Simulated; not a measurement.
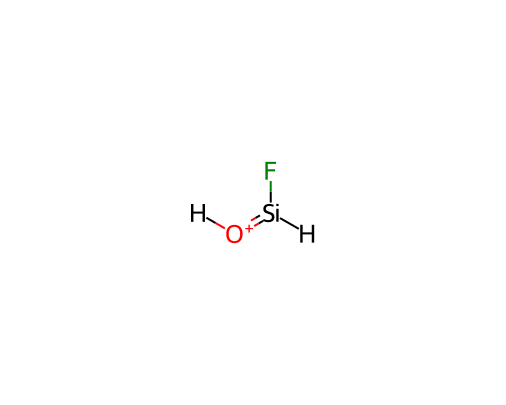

Structural formula above. State: charge +1, singlet. Computed geometry: PBE0-D4/def2-TZVP optimisation. No frequency run is at hand to confirm it as a minimum.

What does the molecule look like in three dimensions?

It has 5 atoms: 1 fluorine, 2 hydrogen, 1 oxygen and 1 silicon (FH₂OSi⁺). SMILES: `[H]/[O+]=[SiH]\F`. Among its groups: Si–H bond. The point group is Cs. All atoms lie on one plane. Coordination: 1 O bent; 1 Si trigonal planar.

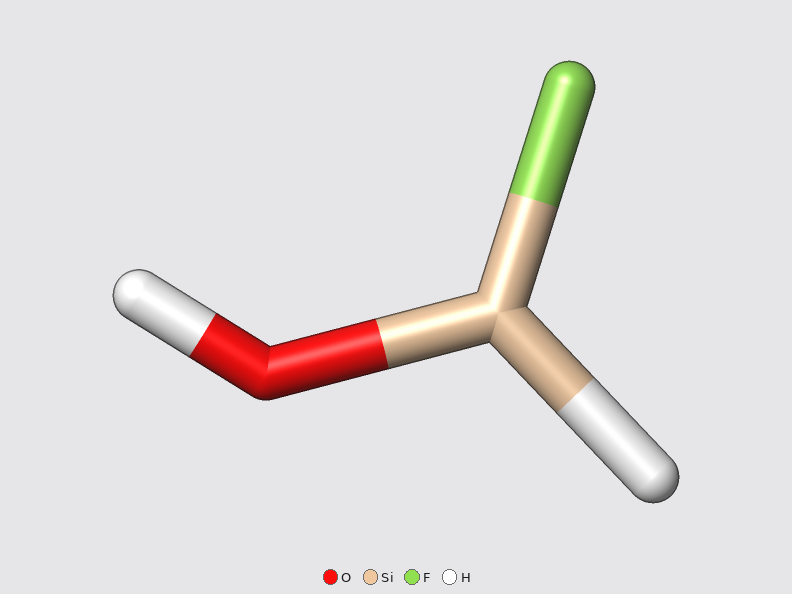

Run time: the PBE0-D4/def2-TZVP relaxation behind this (5 atoms in its input) took 8.5 s (wall time) on 2 threads of Arm Neoverse V2. The host was shared with other jobs. The program was a development build.
